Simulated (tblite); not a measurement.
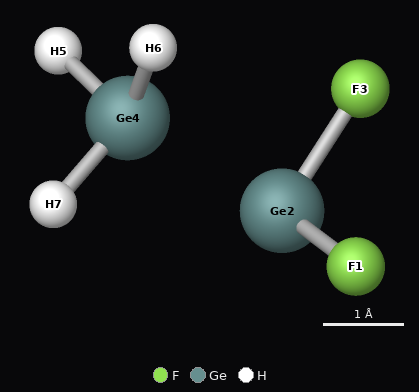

**Figure 1.** The starting structure (ball-and-stick view, seen at a tilt; atoms are numbered from 1 in the order of the input). Sticks mark near contacts.

Geometry relaxation, with input and output: Ge$_{2}$H$_{3}$F$_{2}$ (part 1 of 2)

System: Ge$_{2}$H$_{3}$F$_{2}$, multiplicity 2.
Method: GFN1-xTB, R-SCC, ALPB solvent octanol (tblite 0.8.0).

The geometry comes from this level: GFN2-xTB.

The program's output
```
Step     Time          Energy          fmax
FIRE:    0 19:01:37     -414.946823        1.406804
FIRE:    1 19:01:37     -414.977826        1.361824
FIRE:    2 19:01:37     -415.032910        1.279357
FIRE:    3 19:01:37     -415.101615        1.162866
FIRE:    4 19:01:37     -415.173562        0.985537
FIRE:    5 19:01:37     -415.236169        0.664163
FIRE:    6 19:01:37     -415.266728        0.261432
FIRE:    7 19:01:37     -415.246892        0.804625
FIRE:    8 19:01:37     -415.250283        0.747249
FIRE:    9 19:01:37     -415.256287        0.639873
FIRE:   10 19:01:37     -415.263614        0.495863
FIRE:   11 19:01:37     -415.270890        0.359897
FIRE:   12 19:01:37     -415.277057        0.272714
FIRE:   13 19:01:37     -415.281609        0.235027
FIRE:   14 19:01:37     -415.284613        0.187332
FIRE:   15 19:01:37     -415.286587        0.181199
FIRE:   16 19:01:37     -415.287644        0.220082
FIRE:   17 19:01:37     -415.287850        0.239856
FIRE:   18 19:01:37     -415.287982        0.236340
FIRE:   19 19:01:37     -415.288239        0.229360
FIRE:   20 19:01:37     -415.288608        0.219011
FIRE:   21 19:01:37     -415.289072        0.205467
FIRE:   22 19:01:37     -415.289607        0.188937
FIRE:   23 19:01:37     -415.290190        0.169744
FIRE:   24 19:01:37     -415.290797        0.148242
FIRE:   25 19:01:37     -415.291469        0.122395
FIRE:   26 19:01:37     -415.292183        0.092072
FIRE:   27 19:01:37     -415.292909        0.085438
FIRE:   28 19:01:37     -415.293622        0.086381
FIRE:   29 19:01:37     -415.294310        0.085764
FIRE:   30 19:01:37     -415.294987        0.083049
FIRE:   31 19:01:37     -415.295689        0.078356
FIRE:   32 19:01:37     -415.296466        0.090978
FIRE:   33 19:01:37     -415.297369        0.096603
FIRE:   34 19:01:37     -415.298460        0.093557
FIRE:   35 19:01:37     -415.299788        0.082826
FIRE:   36 19:01:37     -415.301284        0.061870
FIRE:   37 19:01:37     -415.302661        0.047124
FIRE:   38 19:01:37     -415.303678        0.079649
FIRE:   39 19:01:37     -415.304666        0.095630
FIRE:   40 19:01:37     -415.306031        0.076454
FIRE:   41 19:01:37     -415.307481        0.058026
FIRE:   42 19:01:37     -415.308602        0.046714
FIRE:   43 19:01:37     -415.309653        0.075910
FIRE:   44 19:01:37     -415.311267        0.046502
FIRE:   45 19:01:37     -415.312461        0.072557
FIRE:   46 19:01:37     -415.313696        0.057427
FIRE:   47 19:01:37     -415.314665        0.045407
FIRE:   48 19:01:37     -415.314742        0.020280
FIRE:   49 19:01:38     -415.314775        0.016789
converged: True after 49 steps
Potential energy: -40071.784282 kJ/mol
Dipole: 4.7234 D
F1 -0.3582
Ge2 +0.5837
F3 -0.3579
Ge4 +0.1648
H5 -0.0166
H6 +0.0003
H7 -0.0161
Final positions (angstrom):
F     -0.535035    -2.036309     1.053816
Ge     0.721459    -1.397941    -0.060108
F      1.806168    -0.848724     1.261469
Ge    -0.330201     0.732722    -0.494001
H      0.610200     1.633126    -1.219140
H     -0.727223     1.376229     0.793066
H     -1.545368     0.540898    -1.335103
largest displacement 0.3724 angstrom
```

Trajectory as extended XYZ (Å, eV, eV/Å), 50 frames, from step=0 to step=49
```
7
Properties=species:S:1:pos:R:3:forces:R:3 step=0 energy=-414.94682
F    -0.4838   -2.2406    1.0910    0.3455   0.1397  -0.1928
Ge    0.8203   -1.6200   -0.0309   -0.6586   1.2060   0.3016
F     1.9024   -0.9845    1.2966   -0.2624  -0.1896  -0.2301
Ge   -0.3824    0.8224   -0.4414    0.1820  -0.3038  -0.2811
H     0.5962    1.6770   -1.2423   -0.1736  -0.3460   0.2634
H    -0.8709    1.7055    0.6950    0.2033  -0.4018  -0.1584
H    -1.5818    0.6402   -1.3680    0.3638  -0.1045   0.2974
7
Properties=species:S:1:pos:R:3:forces:R:3 step=1 energy=-414.97783
F    -0.4803   -2.2392    1.0891    0.3079   0.1275  -0.1588
Ge    0.8137   -1.6079   -0.0279   -0.6384   1.1818   0.2246
F     1.8998   -0.9864    1.2943   -0.2366  -0.1684  -0.1915
Ge   -0.3806    0.8194   -0.4442    0.1805  -0.3186  -0.1913
H     0.5944    1.6736   -1.2397   -0.1280  -0.3084   0.2211
H    -0.8689    1.7014    0.6934    0.2023  -0.3998  -0.1549
H    -1.5782    0.6392   -1.3650    0.3123  -0.1140   0.2508
7
Properties=species:S:1:pos:R:3:forces:R:3 step=2 energy=-415.03291
F    -0.4738   -2.2366    1.0856    0.2371   0.1039  -0.0977
Ge    0.8007   -1.5840   -0.0227   -0.5964   1.1286   0.0855
F     1.8948   -0.9900    1.2901   -0.1871  -0.1291  -0.1215
Ge   -0.3769    0.8131   -0.4489    0.1756  -0.3412  -0.0348
H     0.5915    1.6670   -1.2349   -0.0444  -0.2395   0.1443
H    -0.8648    1.6934    0.6903    0.1977  -0.3913  -0.1420
H    -1.5715    0.6370   -1.3596    0.2175  -0.1315   0.1661
7
Properties=species:S:1:pos:R:3:forces:R:3 step=3 energy=-415.10161
F    -0.4650   -2.2329    1.0812    0.1439   0.0725  -0.0251
Ge    0.7817   -1.5486   -0.0169   -0.5285   1.0328  -0.0793
F     1.8881   -0.9948    1.2849   -0.1209  -0.0775  -0.0378
Ge   -0.3715    0.8033   -0.4535    0.1616  -0.3508   0.1366
H     0.5882    1.6582   -1.2288    0.0579  -0.1559   0.0513
H    -0.8587    1.6814    0.6857    0.1848  -0.3675  -0.1089
H    -1.5627    0.6334   -1.3526    0.1013  -0.1536   0.0631
7
Properties=species:S:1:pos:R:3:forces:R:3 step=4 energy=-415.17356
F    -0.4552   -2.2286    1.0770    0.0484   0.0430   0.0333
Ge    0.7574   -1.5026   -0.0129   -0.4248   0.8640  -0.2107
F     1.8803   -1.0002    1.2796   -0.0541  -0.0224   0.0312
Ge   -0.3644    0.7897   -0.4557    0.1257  -0.3043   0.2464
H     0.5861    1.6482   -1.2226    0.1454  -0.0868  -0.0286
H    -0.8507    1.6655    0.6801    0.1581  -0.3187  -0.0445
H    -1.5535    0.6280   -1.3455    0.0013  -0.1747  -0.0272
7
Properties=species:S:1:pos:R:3:forces:R:3 step=5 energy=-415.23617
F    -0.4456   -2.2241    1.0737   -0.0255   0.0320   0.0497
Ge    0.7289   -1.4479   -0.0124   -0.2622   0.5615  -0.2390
F     1.8725   -1.0053    1.2754   -0.0089   0.0282   0.0541
Ge   -0.3561    0.7727   -0.4540    0.0438  -0.1340   0.2200
H     0.5865    1.6378   -1.2174    0.1830  -0.0622  -0.0667
H    -0.8410    1.6463    0.6744    0.1135  -0.2373   0.0560
H    -1.5452    0.6206   -1.3395   -0.0437  -0.1882  -0.0742
7
Properties=species:S:1:pos:R:3:forces:R:3 step=6 energy=-415.26673
F    -0.4374   -2.2194    1.0716   -0.0638   0.0517   0.0118
Ge    0.6984   -1.3882   -0.0165   -0.0028   0.0391  -0.1194
F     1.8653   -1.0095    1.2726   -0.0009   0.0723   0.0168
Ge   -0.3478    0.7549   -0.4483   -0.1188   0.2314   0.0263
H     0.5902    1.6272   -1.2140    0.1607  -0.0867  -0.0548
H    -0.8302    1.6246    0.6703    0.0489  -0.1183   0.1879
H    -1.5385    0.6103   -1.3355   -0.0232  -0.1894  -0.0686
7
Properties=species:S:1:pos:R:3:forces:R:3 step=7 energy=-415.24689
F    -0.4317   -2.2138    1.0701   -0.0786   0.0882  -0.0510
Ge    0.6709   -1.3334   -0.0234    0.3345  -0.6553   0.0873
F     1.8588   -1.0113    1.2705   -0.0164   0.1099  -0.0478
Ge   -0.3434    0.7450   -0.4425   -0.3246   0.6953  -0.2420
H     0.5978    1.6155   -1.2125    0.1162  -0.1067  -0.0303
H    -0.8192    1.6019    0.6715   -0.0355   0.0386   0.3332
H    -1.5331    0.5961   -1.3337    0.0044  -0.1701  -0.0493
7
Properties=species:S:1:pos:R:3:forces:R:3 step=8 energy=-415.25028
F    -0.4319   -2.2136    1.0700   -0.0803   0.0851  -0.0463
Ge    0.6717   -1.3351   -0.0232    0.3148  -0.6140   0.0720
F     1.8587   -1.0110    1.2704   -0.0136   0.1091  -0.0428
Ge   -0.3442    0.7468   -0.4431   -0.3014   0.6463  -0.2232
H     0.5981    1.6152   -1.2125    0.1203  -0.0984  -0.0352
H    -0.8193    1.6020    0.6724   -0.0357   0.0395   0.3303
H    -1.5331    0.5956   -1.3339   -0.0041  -0.1677  -0.0547
7
Properties=species:S:1:pos:R:3:forces:R:3 step=9 energy=-415.25629
F    -0.4323   -2.2131    1.0697   -0.0832   0.0792  -0.0375
Ge    0.6733   -1.3382   -0.0228    0.2781  -0.5366   0.0432
F     1.8587   -1.0105    1.2701   -0.0084   0.1075  -0.0333
Ge   -0.3458    0.7501   -0.4443   -0.2583   0.5546  -0.1873
H     0.5987    1.6147   -1.2127    0.1278  -0.0825  -0.0443
H    -0.8195    1.6022    0.6740   -0.0360   0.0407   0.3239
H    -1.5331    0.5948   -1.3341   -0.0199  -0.1629  -0.0646
7
Properties=species:S:1:pos:R:3:forces:R:3 step=10 energy=-415.26361
F    -0.4329   -2.2125    1.0694   -0.0869   0.0712  -0.0254
Ge    0.6756   -1.3427   -0.0223    0.2286  -0.4328   0.0045
F     1.8586   -1.0097    1.2698   -0.0015   0.1052  -0.0204
Ge   -0.3480    0.7548   -0.4459   -0.2008   0.4319  -0.1378
H     0.5996    1.6140   -1.2130    0.1372  -0.0607  -0.0561
H    -0.8198    1.6025    0.6765   -0.0356   0.0412   0.3127
H    -1.5331    0.5935   -1.3346   -0.0409  -0.1561  -0.0775
7
Properties=species:S:1:pos:R:3:forces:R:3 step=11 energy=-415.27089
F    -0.4338   -2.2117    1.0690   -0.0906   0.0622  -0.0115
Ge    0.6785   -1.3483   -0.0218    0.1717  -0.3138  -0.0393
F     1.8585   -1.0085    1.2695    0.0061   0.1022  -0.0056
Ge   -0.3507    0.7606   -0.4478   -0.1364   0.2934  -0.0790
H     0.6009    1.6131   -1.2134    0.1464  -0.0360  -0.0688
H    -0.8201    1.6030    0.6799   -0.0337   0.0392   0.2951
H    -1.5333    0.5918   -1.3352   -0.0636  -0.1472  -0.0909
7
Properties=species:S:1:pos:R:3:forces:R:3 step=12 energy=-415.27706
F    -0.4349   -2.2107    1.0686   -0.0931   0.0534   0.0021
Ge    0.6818   -1.3546   -0.0216    0.1128  -0.1912  -0.0822
F     1.8584   -1.0071    1.2691    0.0130   0.0984   0.0089
Ge   -0.3537    0.7670   -0.4499   -0.0726   0.1547  -0.0172
H     0.6027    1.6122   -1.2141    0.1524  -0.0120  -0.0793
H    -0.8206    1.6035    0.6841   -0.0294   0.0331   0.2691
H    -1.5338    0.5897   -1.3362   -0.0832  -0.1363  -0.1013
7
Properties=species:S:1:pos:R:3:forces:R:3 step=13 energy=-415.28161
F    -0.4364   -2.2095    1.0682   -0.0928   0.0464   0.0129
Ge    0.6853   -1.3612   -0.0217    0.0565  -0.0757  -0.1176
F     1.8584   -1.0054    1.2689    0.0175   0.0937   0.0203
Ge   -0.3567    0.7735   -0.4519   -0.0164   0.0310   0.0396
H     0.6050    1.6113   -1.2151    0.1510   0.0067  -0.0839
H    -0.8212    1.6041    0.6892   -0.0218   0.0209   0.2331
H    -1.5346    0.5871   -1.3376   -0.0939  -0.1230  -0.1044
7
Properties=species:S:1:pos:R:3:forces:R:3 step=14 energy=-415.28461
F    -0.4382   -2.2082    1.0680   -0.0883   0.0427   0.0183
Ge    0.6888   -1.3676   -0.0226    0.0070   0.0235  -0.1385
F     1.8586   -1.0033    1.2688    0.0177   0.0879   0.0259
Ge   -0.3595    0.7795   -0.4534    0.0264  -0.0651   0.0825
H     0.6080    1.6106   -1.2165    0.1380   0.0157  -0.0791
H    -0.8218    1.6048    0.6951   -0.0106   0.0024   0.1870
H    -1.5358    0.5841   -1.3394   -0.0902  -0.1071  -0.0961
7
Properties=species:S:1:pos:R:3:forces:R:3 step=15 energy=-415.28659
F    -0.4407   -2.2067    1.0679   -0.0776   0.0434   0.0164
Ge    0.6923   -1.3737   -0.0243   -0.0369   0.1077  -0.1410
F     1.8588   -1.0006    1.2688    0.0122   0.0802   0.0234
Ge   -0.3621    0.7850   -0.4543    0.0560  -0.1325   0.1070
H     0.6119    1.6099   -1.2184    0.1088   0.0120  -0.0612
H    -0.8225    1.6055    0.7022    0.0050  -0.0239   0.1280
H    -1.5377    0.5804   -1.3418   -0.0675  -0.0869  -0.0726
7
Properties=species:S:1:pos:R:3:forces:R:3 step=16 energy=-415.28764
F    -0.4437   -2.2048    1.0679   -0.0602   0.0494   0.0052
Ge    0.6955   -1.3789   -0.0272   -0.0717   0.1697  -0.1203
F     1.8591   -0.9973    1.2691    0.0001   0.0708   0.0110
Ge   -0.3643    0.7895   -0.4544    0.0704  -0.1655   0.1066
H     0.6166    1.6094   -1.2208    0.0625  -0.0058  -0.0294
H    -0.8232    1.6060    0.7103    0.0237  -0.0558   0.0599
H    -1.5400    0.5761   -1.3449   -0.0247  -0.0630  -0.0330
7
Properties=species:S:1:pos:R:3:forces:R:3 step=17 energy=-415.28785
F    -0.4473   -2.2024    1.0680   -0.0372   0.0601  -0.0145
Ge    0.6980   -1.3826   -0.0311   -0.0956   0.2059  -0.0775
F     1.8594   -0.9934    1.2694   -0.0177   0.0601  -0.0109
Ge   -0.3658    0.7923   -0.4536    0.0709  -0.1648   0.0815
H     0.6218    1.6088   -1.2234    0.0035  -0.0350   0.0134
H    -0.8236    1.6060    0.7188    0.0433  -0.0894  -0.0104
H    -1.5426    0.5712   -1.3481    0.0328  -0.0369   0.0183
7
Properties=species:S:1:pos:R:3:forces:R:3 step=18 energy=-415.28798
F    -0.4473   -2.2023    1.0680   -0.0369   0.0604  -0.0151
Ge    0.6979   -1.3824   -0.0312   -0.0943   0.2030  -0.0758
F     1.8594   -0.9933    1.2694   -0.0181   0.0601  -0.0115
Ge   -0.3657    0.7922   -0.4535    0.0697  -0.1618   0.0796
H     0.6218    1.6088   -1.2234    0.0030  -0.0356   0.0140
H    -0.8235    1.6059    0.7188    0.0432  -0.0892  -0.0099
H    -1.5426    0.5711   -1.3481    0.0334  -0.0369   0.0188
7
Properties=species:S:1:pos:R:3:forces:R:3 step=19 energy=-415.28824
F    -0.4474   -2.2022    1.0679   -0.0363   0.0611  -0.0163
Ge    0.6977   -1.3819   -0.0314   -0.0917   0.1973  -0.0725
F     1.8594   -0.9932    1.2694   -0.0188   0.0600  -0.0128
Ge   -0.3655    0.7918   -0.4533    0.0673  -0.1557   0.0758
H     0.6218    1.6087   -1.2234    0.0021  -0.0368   0.0149
H    -0.8234    1.6058    0.7188    0.0429  -0.0888  -0.0089
H    -1.5425    0.5710   -1.3481    0.0345  -0.0371   0.0197
7
Properties=species:S:1:pos:R:3:forces:R:3 step=20 energy=-415.28861
F    -0.4475   -2.2020    1.0679   -0.0354   0.0620  -0.0180
Ge    0.6974   -1.3812   -0.0316   -0.0878   0.1889  -0.0676
F     1.8593   -0.9930    1.2693   -0.0199   0.0600  -0.0147
Ge   -0.3653    0.7913   -0.4530    0.0637  -0.1468   0.0703
H     0.6218    1.6086   -1.2233    0.0007  -0.0386   0.0164
H    -0.8233    1.6055    0.7188    0.0425  -0.0882  -0.0074
H    -1.5424    0.5709   -1.3480    0.0362  -0.0373   0.0210
7
Properties=species:S:1:pos:R:3:forces:R:3 step=21 energy=-415.28907
F    -0.4477   -2.2017    1.0678   -0.0343   0.0632  -0.0201
Ge    0.6970   -1.3804   -0.0319   -0.0827   0.1778  -0.0614
F     1.8592   -0.9927    1.2693   -0.0212   0.0599  -0.0171
Ge   -0.3650    0.7906   -0.4527    0.0590  -0.1352   0.0633
H     0.6218    1.6084   -1.2232   -0.0010  -0.0408   0.0182
H    -0.8231    1.6051    0.7187    0.0420  -0.0874  -0.0054
H    -1.5422    0.5708   -1.3479    0.0381  -0.0375   0.0226
7
Properties=species:S:1:pos:R:3:forces:R:3 step=22 energy=-415.28961
F    -0.4479   -2.2014    1.0677   -0.0330   0.0646  -0.0227
Ge    0.6965   -1.3793   -0.0323   -0.0764   0.1642  -0.0539
F     1.8591   -0.9924    1.2692   -0.0227   0.0599  -0.0199
Ge   -0.3646    0.7897   -0.4523    0.0534  -0.1211   0.0550
H     0.6218    1.6082   -1.2232   -0.0028  -0.0433   0.0202
H    -0.8229    1.6046    0.7187    0.0413  -0.0864  -0.0029
H    -1.5420    0.5706   -1.3478    0.0403  -0.0379   0.0243
7
Properties=species:S:1:pos:R:3:forces:R:3 step=23 energy=-415.29019
F    -0.4481   -2.2010    1.0676   -0.0316   0.0661  -0.0255
Ge    0.6959   -1.3780   -0.0328   -0.0690   0.1482  -0.0456
F     1.8590   -0.9919    1.2691   -0.0243   0.0598  -0.0229
Ge   -0.3642    0.7888   -0.4518    0.0467  -0.1049   0.0457
H     0.6218    1.6079   -1.2230   -0.0046  -0.0459   0.0223
H    -0.8226    1.6040    0.7186    0.0404  -0.0851  -0.0001
H    -1.5418    0.5703   -1.3477    0.0425  -0.0383   0.0261
7
Properties=species:S:1:pos:R:3:forces:R:3 step=24 energy=-415.29080
F    -0.4484   -2.2005    1.0674   -0.0302   0.0677  -0.0284
Ge    0.6952   -1.3766   -0.0333   -0.0606   0.1302  -0.0367
F     1.8588   -0.9915    1.2690   -0.0260   0.0597  -0.0261
Ge   -0.3638    0.7877   -0.4513    0.0393  -0.0870   0.0359
H     0.6218    1.6076   -1.2229   -0.0063  -0.0484   0.0243
H    -0.8222    1.6033    0.7186    0.0394  -0.0834   0.0033
H    -1.5415    0.5700   -1.3475    0.0444  -0.0388   0.0278
7
Properties=species:S:1:pos:R:3:forces:R:3 step=25 energy=-415.29147
F    -0.4487   -2.1998    1.0672   -0.0289   0.0693  -0.0315
Ge    0.6944   -1.3749   -0.0338   -0.0503   0.1083  -0.0268
F     1.8586   -0.9909    1.2688   -0.0277   0.0598  -0.0295
Ge   -0.3632    0.7864   -0.4507    0.0304  -0.0658   0.0249
H     0.6218    1.6071   -1.2227   -0.0077  -0.0508   0.0261
H    -0.8218    1.6024    0.7186    0.0381  -0.0813   0.0075
H    -1.5411    0.5696   -1.3472    0.0461  -0.0395   0.0293
7
Properties=species:S:1:pos:R:3:forces:R:3 step=26 energy=-415.29218
F    -0.4492   -2.1989    1.0669   -0.0276   0.0709  -0.0346
Ge    0.6935   -1.3729   -0.0345   -0.0380   0.0823  -0.0159
F     1.8583   -0.9900    1.2685   -0.0293   0.0599  -0.0330
Ge   -0.3625    0.7850   -0.4501    0.0202  -0.0418   0.0133
H     0.6218    1.6065   -1.2224   -0.0083  -0.0526   0.0275
H    -0.8213    1.6012    0.7186    0.0363  -0.0784   0.0126
H    -1.5405    0.5691   -1.3469    0.0468  -0.0403   0.0301
7
Properties=species:S:1:pos:R:3:forces:R:3 step=27 energy=-415.29291
F    -0.4497   -2.1978    1.0664   -0.0267   0.0721  -0.0372
Ge    0.6924   -1.3705   -0.0352   -0.0237   0.0526  -0.0054
F     1.8578   -0.9890    1.2680   -0.0305   0.0600  -0.0358
Ge   -0.3618    0.7833   -0.4494    0.0089  -0.0158   0.0019
H     0.6217    1.6058   -1.2220   -0.0077  -0.0531   0.0278
H    -0.8206    1.5998    0.7186    0.0339  -0.0745   0.0190
H    -1.5398    0.5684   -1.3464    0.0459  -0.0413   0.0297
7
Properties=species:S:1:pos:R:3:forces:R:3 step=28 energy=-415.29362
F    -0.4504   -2.1963    1.0658   -0.0268   0.0724  -0.0386
Ge    0.6912   -1.3679   -0.0359   -0.0079   0.0202   0.0034
F     1.8573   -0.9877    1.2674   -0.0307   0.0604  -0.0374
Ge   -0.3610    0.7816   -0.4487   -0.0027   0.0102  -0.0079
H     0.6216    1.6047   -1.2215   -0.0049  -0.0515   0.0264
H    -0.8197    1.5980    0.7187    0.0308  -0.0693   0.0267
H    -1.5389    0.5676   -1.3458    0.0423  -0.0424   0.0275
```

Timing: the tblite run behind this (7 atoms in its input) took 3.9 s (wall time) on one thread of Intel Xeon at 2.5 GHz (Skylake/Cascade Lake). The host was shared with other jobs, which can slow a run.
